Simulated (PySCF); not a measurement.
# Geometry relaxation of C$_{5}$H$_{5}$FN$_{2}$O$_{2}$W

The run: geometry relaxation of C$_{5}$H$_{5}$FN$_{2}$O$_{2}$W (WCp(NO)2F), SMILES [O+]#[N]->[W-]1234([F])(<-[N]#[O+])<-[cH]5[cH]->1[cH]->2[cH-]->3[cH]->45. Method and program: PBE0-D3(BJ)/def2-SVP geometry optimisation, gas phase (PySCF 2.14.0).

It belongs to a series of runs on one base structure; here: ligand: Cl to F.

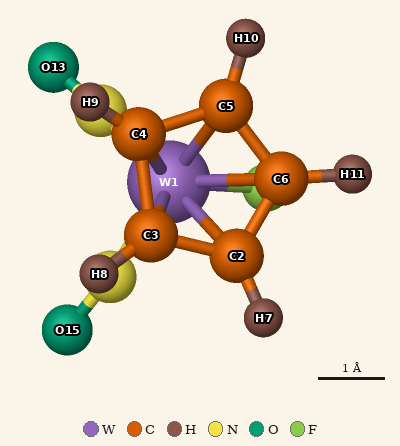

Figure 1. The structure as given in the input (ball-and-stick view, seen at a tilt; atoms are numbered from 1 in the order of the input). Sticks mark near contacts.

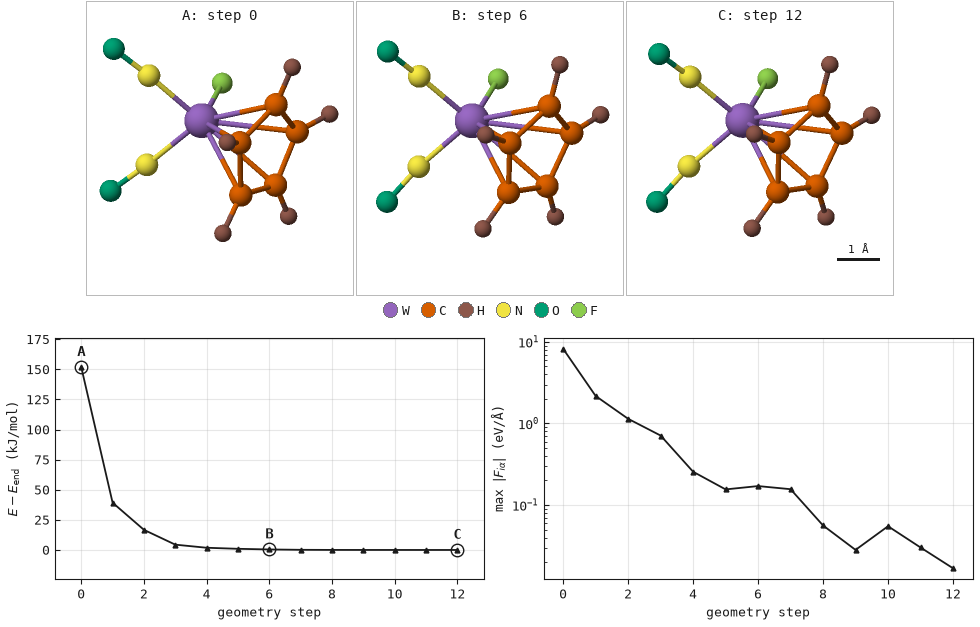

Figure 2. Frames of the relaxation (ball-and-stick view, seen at a tilt) above the curves, on which the letters mark them (steps are counted from 0).

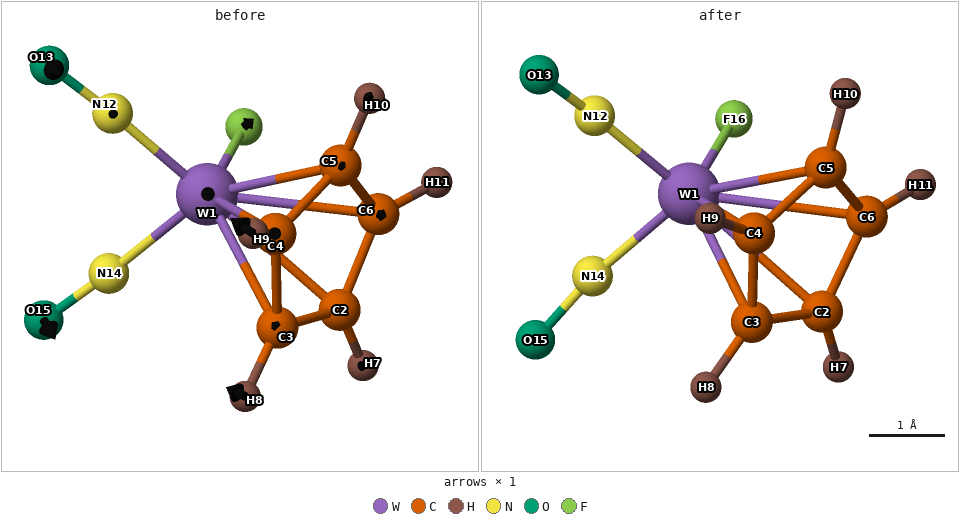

Figure 3. Before (left) and after (right) the relaxation, at one scale (ball-and-stick view, seen at a tilt). The black arrows give the displacements, at true length. O13 moves most after the best rigid fit: 0.45 Å. By element the largest moves are O 0.45 Å, H 0.43 Å, F 0.18 Å, W 0.17 Å, C 0.14 Å, N 0.08 Å. Distances before and after: W1–C5 2.249 → 2.402 Å, C3–C4 1.564 → 1.418 Å, W1–C6 2.320 → 2.437 Å, C4–H9 1.014 → 1.089 Å. Among the angles that change: W1–C4–H9 137.2° → 119.5°, W1–C3–H8 132.3° → 119.4°, W1–C5–H10 132.5° → 121.7°. After 12 geometry steps the energy has fallen by 151.9 kJ/mol. The largest force component goes from 8.2 to 0.017 eV/Å. (Atoms are counted from 1 in the order of the input.)

The input that produced these results follows, with the program's output.

Input file
```
{"job": {"xc": "PBE0", "basis": "def2-SVP", "d3": "d3bj", "grid": 1, "maxiter": 30, "shake": 0.03, "kind": "geom"}, "charge": 0, "multiplicity": 1}
W      0.031020    -0.129950    -0.874320
C     -1.291550     0.069400     1.071770
C     -0.296430     1.056420     1.098700
C      1.114210     0.381810     1.118170
C      0.732250    -1.047650     1.055170
C     -0.674950    -1.178340     1.070980
H     -2.301030     0.270150     1.233860
H     -0.327830     2.135230     1.318640
H      1.974010     0.838160     1.401360
H      1.460390    -1.822120     1.277350
H     -1.212360    -2.149040     1.165520
N      1.416800    -0.082020    -1.952360
O      2.305460     0.014400    -2.638160
N     -0.808960     1.179970    -1.957410
O     -1.198320     2.034030    -2.618310
F     -0.957070    -1.604420    -1.704530
```

The first line tells a small driver script what to run in PySCF; the rest is the geometry in Å.

Launch command:
```bash
OMP_NUM_THREADS=1 python <driver script> task.json out
```

What the program printed
```
step   0  E = -619.38067381  max force = 0.159646
step   1  E = -619.42356164  max force = 0.042236
step   2  E = -619.43215326  max force = 0.022173
step   3  E = -619.43684172  max force = 0.013822
step   4  E = -619.43782190  max force = 0.004979
step   5  E = -619.43815469  max force = 0.003023
step   6  E = -619.43836133  max force = 0.003321
step   7  E = -619.43847490  max force = 0.003041
step   8  E = -619.43850782  max force = 0.001092
step   9  E = -619.43851562  max force = 0.000548
step  10  E = -619.43851787  max force = 0.001070
step  11  E = -619.43852100  max force = 0.000588
step  12  E = -619.43852290  max force = 0.000327
optimisation converged
```

Trajectory as extended XYZ (Å, eV, eV/Å), 13 frames, from step=0 to step=12
```
16
Properties=species:S:1:pos:R:3:forces:R:3 step=0 energy=-16854.20661
W     0.0310   -0.1300   -0.8743   -4.1028   1.7161  -1.2146
C    -1.2915    0.0694    1.0718    1.2444   0.2382   0.7130
C    -0.2964    1.0564    1.0987    4.7588   0.0471   0.6741
C     1.1142    0.3818    1.1182   -8.2093  -2.0739  -0.8918
C     0.7322   -1.0476    1.0552    1.5399   1.1314   1.6845
C    -0.6750   -1.1783    1.0710   -0.0625  -1.8034   0.9597
H    -2.3010    0.2702    1.2339   -2.0133   0.2173  -0.1455
H    -0.3278    2.1352    1.3186   -0.5646  -0.3199  -0.5382
H     1.9740    0.8382    1.4014    3.0839   1.4147   0.4076
H     1.4604   -1.8221    1.2773   -0.0606  -0.3960  -0.3751
H    -1.2124   -2.1490    1.1655    0.4130   0.6730  -0.4881
N     1.4168   -0.0820   -1.9524   -1.4030  -0.1059   1.0007
O     2.3055    0.0144   -2.6382    4.0014   0.3318  -2.7868
N    -0.8090    1.1800   -1.9574    1.7810  -2.0149   1.1016
O    -1.1983    2.0340   -2.6183   -0.6838   1.2152  -0.4123
F    -0.9571   -1.6044   -1.7045    0.2775  -0.2710   0.3112
16
Properties=species:S:1:pos:R:3:forces:R:3 step=1 energy=-16855.37365
W    -0.0083   -0.1249   -0.9073   -0.0221  -0.0774  -2.1719
C    -1.2874    0.0758    1.1250   -0.5854   0.1817   0.2418
C    -0.2678    1.0632    1.0877    1.5797  -0.7742   0.3922
C     0.9877    0.3530    1.0917   -0.3783   0.3339   0.7185
C     0.7240   -1.0636    1.1055    0.2146   0.6005   0.8125
C    -0.6821   -1.1988    1.1306    0.0194  -0.2881   0.4423
H    -2.3483    0.2868    1.2693   -0.0133  -0.1309  -0.3654
H    -0.3039    2.1411    1.2383   -0.4119   0.0198  -0.3145
H     1.9282    0.8478    1.3307    0.2348  -0.1345  -0.4986
H     1.4641   -1.8434    1.2901   -0.0753  -0.0253  -0.3280
H    -1.2042   -2.1504    1.1910   -0.1396  -0.0354  -0.2524
N     1.4785   -0.0535   -2.0302   -1.2849  -0.1011   1.1199
O     2.4301    0.0420   -2.6861    0.4441   0.1167  -0.1584
N    -0.7865    1.1581   -1.9406    0.6468  -0.2761   0.2210
O    -1.2027    2.0696   -2.5217   -0.4549   0.6459  -0.2056
F    -0.9557   -1.6366   -1.7073    0.2262  -0.0555   0.3466
16
Properties=species:S:1:pos:R:3:forces:R:3 step=2 energy=-16855.60744
W    -0.0227   -0.1300   -0.9270   -0.2224  -0.2627  -1.1402
C    -1.2987    0.0664    1.1220   -0.0262   0.0697   0.1203
C    -0.2377    1.0284    1.0780   -0.3868   0.4513   0.2807
C     0.9907    0.3520    1.0831    0.9105   0.0106   0.7045
C     0.7221   -1.0492    1.1399   -0.0400  -0.2324   0.3266
C    -0.6885   -1.2107    1.1551    0.2293   0.1764   0.2246
H    -2.3722    0.2781    1.2083    0.2982  -0.0549  -0.2364
H    -0.3052    2.1087    1.1716   -0.2974   0.1301  -0.2292
H     1.9648    0.8440    1.2362   -0.2928  -0.2999  -0.3750
H     1.4636   -1.8326    1.2873   -0.0142  -0.0693  -0.2507
H    -1.2120   -2.1616    1.1799   -0.0667  -0.1134  -0.1245
N     1.4653   -0.0438   -1.9987   -0.1349   0.0055   0.2994
O     2.4546    0.0752   -2.6085   -0.0886   0.0351   0.1566
N    -0.7840    1.1804   -1.9335    0.1408   0.1755   0.1151
O    -1.2344    2.1260   -2.4466   -0.0897   0.1062  -0.0046
F    -0.9402   -1.6652   -1.6807    0.0810  -0.1277   0.1328
16
Properties=species:S:1:pos:R:3:forces:R:3 step=3 energy=-16855.73501
W    -0.0434   -0.1394   -0.9445   -0.5231  -0.2217   0.0799
C    -1.2897    0.0609    1.1124    0.1851   0.0058   0.1262
C    -0.2342    1.0375    1.0713   -0.4118  -0.1476   0.0266
C     0.9962    0.3429    1.0908    0.7107   0.2647   0.2079
C     0.7337   -1.0597    1.1606   -0.4131   0.0253   0.0244
C    -0.6786   -1.2187    1.1774    0.1372   0.2285  -0.0698
H    -2.3636    0.2632    1.1294    0.1437  -0.0074  -0.0531
H    -0.3640    2.1194    1.0804    0.0084  -0.0080  -0.0726
H     1.9900    0.8112    1.1399   -0.3044  -0.1633  -0.1230
H     1.4724   -1.8550    1.2410    0.0231  -0.0052  -0.0984
H    -1.2078   -2.1700    1.1639   -0.0078  -0.0206  -0.0117
N     1.4553   -0.0306   -1.9516    0.7088   0.1395  -0.3548
O     2.4851    0.1211   -2.4926   -0.2775  -0.0466   0.2137
N    -0.7937    1.2096   -1.9112   -0.1545   0.2654   0.0845
O    -1.2691    2.1858   -2.3521    0.1707  -0.2243   0.0633
F    -0.9231   -1.7124   -1.6487    0.0046  -0.0845  -0.0429
16
Properties=species:S:1:pos:R:3:forces:R:3 step=4 energy=-16855.76169
W    -0.0562   -0.1465   -0.9478   -0.1046  -0.2560   0.1758
C    -1.2888    0.0554    1.1164    0.1604   0.0257   0.0415
C    -0.2392    1.0325    1.0673   -0.2025  -0.0117  -0.0424
C     1.0022    0.3474    1.0880    0.0475   0.0680   0.0053
C     0.7284   -1.0542    1.1594   -0.0628  -0.0816  -0.0173
C    -0.6786   -1.2203    1.1818    0.0632   0.1121  -0.1168
H    -2.3591    0.2551    1.1158   -0.0077   0.0338   0.0010
H    -0.3884    2.1116    1.0454    0.0608   0.0126  -0.0117
H     1.9928    0.8064    1.0936   -0.0815  -0.0233  -0.0218
H     1.4675   -1.8518    1.2101    0.0255  -0.0092  -0.0357
H    -1.2070   -2.1732    1.1585    0.0291   0.0081   0.0240
N     1.4680   -0.0217   -1.9339    0.2549   0.0885  -0.1410
O     2.5146    0.1418   -2.4351   -0.2067  -0.0292   0.1595
N    -0.8024    1.2165   -1.8920   -0.0839   0.1294   0.0034
O    -1.2694    2.2033   -2.3155    0.0856  -0.0865   0.0252
F    -0.9188   -1.7364   -1.6455    0.0225   0.0194  -0.0490
16
Properties=species:S:1:pos:R:3:forces:R:3 step=5 energy=-16855.77074
W    -0.0649   -0.1554   -0.9462   -0.0415  -0.1555   0.1552
C    -1.2886    0.0532    1.1188    0.0313  -0.0134  -0.0055
C    -0.2459    1.0310    1.0604   -0.0290   0.0389  -0.0143
C     0.9977    0.3485    1.0813   -0.0583  -0.0334  -0.0600
C     0.7290   -1.0563    1.1520    0.0205   0.0337  -0.0207
C    -0.6760   -1.2205    1.1787   -0.0118  -0.0106  -0.0754
H    -2.3581    0.2534    1.1158   -0.0382   0.0142   0.0163
H    -0.3950    2.1099    1.0257    0.0519   0.0051   0.0134
H     1.9835    0.8073    1.0676    0.0626   0.0487   0.0080
H     1.4712   -1.8529    1.1869   -0.0001   0.0120  -0.0034
H    -1.2014   -2.1745    1.1562    0.0029  -0.0034   0.0282
N     1.4713   -0.0159   -1.9154   -0.0243   0.0319  -0.0019
O     2.5282    0.1587   -2.3848    0.0085   0.0111   0.0375
N    -0.8081    1.2170   -1.8806    0.0079  -0.0134  -0.0297
O    -1.2619    2.2109   -2.2989    0.0127   0.0247   0.0113
F    -0.9151   -1.7486   -1.6511    0.0049   0.0094  -0.0589
16
Properties=species:S:1:pos:R:3:forces:R:3 step=6 energy=-16855.77637
W    -0.0748   -0.1661   -0.9446   -0.0371  -0.0848   0.0613
C    -1.2907    0.0486    1.1201   -0.0593  -0.0213  -0.0283
C    -0.2523    1.0287    1.0547    0.0909   0.0404  -0.0036
C     0.9939    0.3496    1.0705   -0.1134  -0.0568  -0.0591
C     0.7287   -1.0562    1.1421    0.0615   0.0329  -0.0173
C    -0.6759   -1.2248    1.1731    0.0008  -0.0041  -0.0186
H    -2.3607    0.2492    1.1202   -0.0227  -0.0051   0.0208
H    -0.3957    2.1083    1.0149    0.0088  -0.0040   0.0199
H     1.9772    0.8123    1.0431    0.0802   0.0467   0.0228
H     1.4745   -1.8497    1.1660   -0.0047   0.0027   0.0161
H    -1.1975   -2.1810    1.1560   -0.0057   0.0033   0.0203
N     1.4722   -0.0078   -1.8945   -0.1708  -0.0291   0.0798
O     2.5397    0.1825   -2.3291    0.1466   0.0467  -0.0400
N    -0.8110    1.2145   -1.8743    0.0416  -0.0767  -0.0414
O    -1.2486    2.2179   -2.2854   -0.0265   0.0791   0.0045
F    -0.9134   -1.7600   -1.6662    0.0096   0.0299  -0.0371
16
Properties=species:S:1:pos:R:3:forces:R:3 step=7 energy=-16855.77946
W    -0.0847   -0.1762   -0.9459   -0.0304   0.0032  -0.0118
C    -1.2948    0.0419    1.1192   -0.0400  -0.0139  -0.0365
C    -0.2578    1.0237    1.0497    0.0963   0.0453  -0.0072
C     0.9892    0.3477    1.0591   -0.0323  -0.0102  -0.0344
C     0.7299   -1.0582    1.1313    0.0222   0.0156  -0.0192
C    -0.6752   -1.2297    1.1667   -0.0053  -0.0378   0.0254
H    -2.3657    0.2415    1.1251    0.0023  -0.0191   0.0197
H    -0.3964    2.1038    1.0095   -0.0224  -0.0031   0.0170
H     1.9717    0.8152    1.0234    0.0332   0.0181   0.0264
H     1.4789   -1.8490    1.1482   -0.0114  -0.0030   0.0255
H    -1.1934   -2.1876    1.1569   -0.0123  -0.0022   0.0080
N     1.4732    0.0030   -1.8732   -0.1564  -0.0489   0.0741
O     2.5509    0.2148   -2.2718    0.1449   0.0512  -0.0490
N    -0.8129    1.2130   -1.8726    0.0388  -0.0714  -0.0204
O    -1.2359    2.2283   -2.2704   -0.0266   0.0593   0.0039
F    -0.9115   -1.7661   -1.6888   -0.0007   0.0169  -0.0213
16
Properties=species:S:1:pos:R:3:forces:R:3 step=8 energy=-16855.78035
W    -0.0902   -0.1799   -0.9493   -0.0217   0.0092  -0.0250
C    -1.2960    0.0341    1.1168   -0.0421   0.0139  -0.0297
C    -0.2601    1.0192    1.0478    0.0458   0.0004  -0.0084
C     0.9866    0.3446    1.0528    0.0242   0.0074  -0.0090
C     0.7299   -1.0616    1.1233    0.0143  -0.0112  -0.0180
C    -0.6751   -1.2372    1.1611    0.0175  -0.0018   0.0349
H    -2.3673    0.2313    1.1291    0.0050  -0.0141   0.0119
H    -0.3986    2.0994    1.0118   -0.0324  -0.0065   0.0093
H     1.9691    0.8155    1.0182   -0.0061  -0.0117   0.0175
H     1.4801   -1.8511    1.1395   -0.0034  -0.0055   0.0208
H    -1.1921   -2.1960    1.1557   -0.0069   0.0029  -0.0020
N     1.4740    0.0145   -1.8611   -0.0438  -0.0253   0.0244
O     2.5572    0.2449   -2.2378    0.0562   0.0266  -0.0213
N    -0.8128    1.2146   -1.8727    0.0088  -0.0096   0.0002
O    -1.2285    2.2381   -2.2585   -0.0109   0.0150   0.0002
F    -0.9105   -1.7642   -1.7104   -0.0045   0.0101  -0.0058
16
Properties=species:S:1:pos:R:3:forces:R:3 step=9 energy=-16855.78056
W    -0.0914   -0.1785   -0.9526   -0.0072   0.0131  -0.0233
C    -1.2975    0.0277    1.1140    0.0170   0.0087  -0.0153
C    -0.2610    1.0135    1.0484    0.0135  -0.0045  -0.0064
C     0.9865    0.3401    1.0515    0.0180   0.0243   0.0029
C     0.7311   -1.0664    1.1183   -0.0152  -0.0083  -0.0119
C    -0.6741   -1.2427    1.1568    0.0060  -0.0127   0.0206
H    -2.3692    0.2225    1.1307    0.0073  -0.0068   0.0043
H    -0.4027    2.0935    1.0181   -0.0192  -0.0012   0.0018
H     1.9691    0.8121    1.0225   -0.0203  -0.0161   0.0047
H     1.4814   -1.8557    1.1367   -0.0024  -0.0035   0.0111
H    -1.1910   -2.2015    1.1522   -0.0023  -0.0023  -0.0073
N     1.4756    0.0248   -1.8576    0.0282   0.0074  -0.0096
O     2.5601    0.2669   -2.2261   -0.0215  -0.0013   0.0065
N    -0.8132    1.2200   -1.8713    0.0009   0.0169   0.0181
O    -1.2278    2.2472   -2.2494    0.0030  -0.0178   0.0009
F    -0.9102   -1.7573   -1.7259   -0.0057   0.0040   0.0031
16
Properties=species:S:1:pos:R:3:forces:R:3 step=10 energy=-16855.78062
W    -0.0909   -0.1745   -0.9551    0.0074  -0.0056   0.0020
C    -1.2967    0.0211    1.1118    0.0085   0.0040  -0.0017
C    -0.2610    1.0085    1.0507   -0.0193  -0.0118  -0.0002
C     0.9865    0.3359    1.0525    0.0150   0.0088   0.0070
C     0.7316   -1.0713    1.1143   -0.0080  -0.0101  -0.0047
C    -0.6732   -1.2492    1.1523    0.0064   0.0055   0.0034
H    -2.3684    0.2140    1.1311   -0.0003   0.0020  -0.0015
H    -0.4072    2.0880    1.0259   -0.0033  -0.0016  -0.0017
H     1.9688    0.8078    1.0291   -0.0107  -0.0104  -0.0040
H     1.4818   -1.8605    1.1344    0.0032  -0.0001   0.0017
H    -1.1902   -2.2081    1.1449    0.0029  -0.0003  -0.0075
N     1.4765    0.0354   -1.8578    0.0550   0.0232  -0.0250
O     2.5605    0.2844   -2.2241   -0.0476  -0.0139   0.0171
N    -0.8131    1.2273   -1.8667   -0.0079   0.0320   0.0133
O    -1.2292    2.2557   -2.2401    0.0057  -0.0188  -0.0015
F    -0.9102   -1.7485   -1.7367   -0.0071  -0.0030   0.0033
16
Properties=species:S:1:pos:R:3:forces:R:3 step=11 energy=-16855.78071
W    -0.0902   -0.1707   -0.9560    0.0106  -0.0009   0.0040
C    -1.2965    0.0160    1.1107    0.0083  -0.0062   0.0042
C    -0.2616    1.0041    1.0536   -0.0175  -0.0056   0.0038
C     0.9866    0.3324    1.0541   -0.0047  -0.0023   0.0046
C     0.7324   -1.0753    1.1112   -0.0048  -0.0032  -0.0014
C    -0.6721   -1.2540    1.1481    0.0004   0.0046  -0.0047
H    -2.3683    0.2078    1.1307   -0.0022   0.0038  -0.0031
H    -0.4104    2.0834    1.0325    0.0058  -0.0005  -0.0017
H     1.9686    0.8042    1.0334    0.0010  -0.0008  -0.0054
H     1.4830   -1.8643    1.1308    0.0033   0.0016  -0.0023
H    -1.1888   -2.2130    1.1368    0.0036  -0.0017  -0.0056
N     1.4771    0.0440   -1.8586    0.0286   0.0176  -0.0161
O     2.5604    0.2958   -2.2245   -0.0302  -0.0105   0.0118
N    -0.8134    1.2346   -1.8613   -0.0018   0.0123   0.0074
O    -1.2310    2.2630   -2.2323    0.0036  -0.0085   0.0006
F    -0.9102   -1.7419   -1.7429   -0.0042   0.0003   0.0038
16
Properties=species:S:1:pos:R:3:forces:R:3 step=12 energy=-16855.78076
W    -0.0895   -0.1648   -0.9567    0.0151  -0.0027   0.0110
C    -1.2962    0.0078    1.1100   -0.0007  -0.0119   0.0083
C    -0.2628    0.9974    1.0589   -0.0085   0.0012   0.0074
C     0.9864    0.3273    1.0563   -0.0168  -0.0120   0.0026
C     0.7337   -1.0812    1.1057    0.0026   0.0033   0.0019
C    -0.6703   -1.2616    1.1409   -0.0051   0.0009  -0.0079
H    -2.3683    0.1984    1.1305   -0.0027   0.0028  -0.0034
H    -0.4140    2.0764    1.0434    0.0106  -0.0001  -0.0007
H     1.9679    0.7995    1.0382    0.0107   0.0080  -0.0039
H     1.4853   -1.8693    1.1225    0.0025   0.0025  -0.0054
H    -1.1859   -2.2211    1.1229    0.0030  -0.0022  -0.0028
N     1.4773    0.0572   -1.8592   -0.0142   0.0019   0.0012
O     2.5596    0.3120   -2.2242    0.0084   0.0004  -0.0024
N    -0.8140    1.2453   -1.8523    0.0010  -0.0043  -0.0081
O    -1.2332    2.2744   -2.2193   -0.0029   0.0116   0.0012
F    -0.9102   -1.7318   -1.7514   -0.0030   0.0006   0.0011
```

Summary

| quantity | value |
| --- | --- |
| outcome | converged |
| total energy | −619.438523 hartree |
| dipole moment | 4.72 D |
| point group | Cs |
| hardware | 1 CPU thread, shared host |
| wall time | 6 min |
| peak memory | 0.92 GiB |

Hardware: one thread of Arm Neoverse V2. The machine was shared with other jobs.
